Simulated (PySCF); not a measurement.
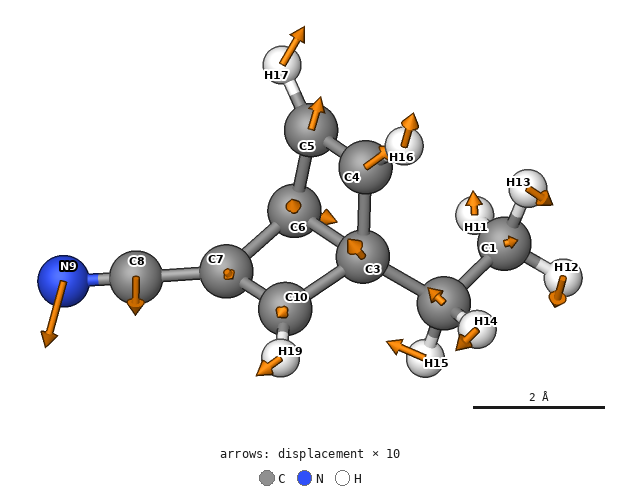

A relaxation of C9H9N. The starting structure is drawn; orange arrows show the displacements, magnified 10 times. The two geometries are superimposed by the best rigid fit.

The picture is a ball-and-stick view, seen face on.

The start comes from GFN2-xTB. Its atoms were then displaced at random by about 0.01 Å.

Computed with PBE0-D3(BJ)/def2-SVP geometry optimisation, gas phase (PySCF). 

> Atoms of which element are displaced furthest, and by how much?

Nitrogen: up to 0.11 Å, against 0.07 Å for hydrogen.

> What did the optimiser do to the structure, and how much energy did it gain?

The N atom moves most after the best rigid fit: 0.11 Å. Largest moves by element: N 0.11 Å, H 0.07 Å, C 0.07 Å. Near-neighbour distances that change, for instance: C–C 1.299 → 1.340 Å, C–H 1.137 → 1.101 Å, C–N 1.134 → 1.161 Å, C–C 1.399 → 1.418 Å. Bond angles that change, for instance: C–C–C 110.7° → 114.9°, C–C–C 113.0° → 116.3°, C–C–H 124.7° → 121.5°. Over 8 geometry steps the energy falls by 5.35 kcal/mol. Cost: 2.4 min on 1 thread of AMD EPYC 7R43 64-Core Processor, on a shared host.
